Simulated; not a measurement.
# The band structure of 2H-MoTe₂ bilayer, 2H (AA')

2H-MoTe₂ bilayer, 2H (AA'), a = 3.440 Å in the plane. These bands were taken from a PBEsol calculation by the program (a plane-wave cutoff of 420 eV and 18 × 18 × 1 k-points). Zero is the top of the valence band.

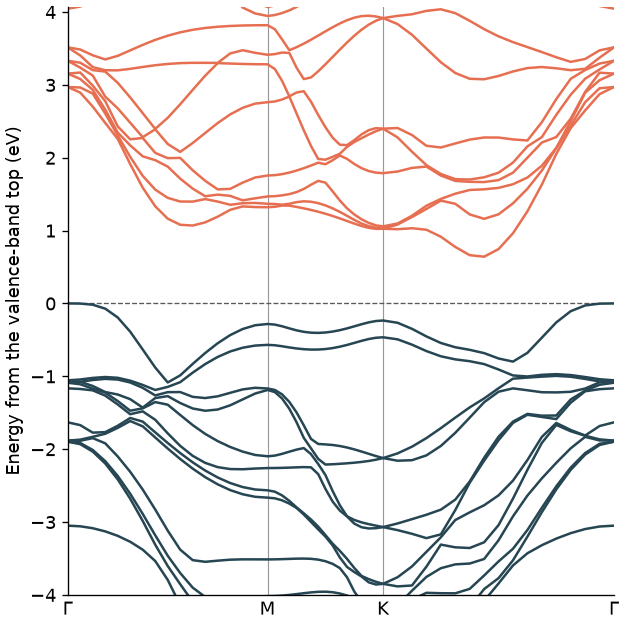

Along this path the valence-band top lies at Γ and the conduction-band bottom between K and Γ (about 44 % of the way from K). The gap between them is 0.64 eV and indirect; the smallest vertical gap is 1.26 eV, at K. Spin–orbit coupling is left out.

Cost of the run (SCF, bands and DOS, PBEsol-D3(BJ), Te2Mo, 6 atoms, k-mesh 18×18×1, cutoff 420 eV): 39 s of wall time on 4 threads of Arm Neoverse V2, shared host.
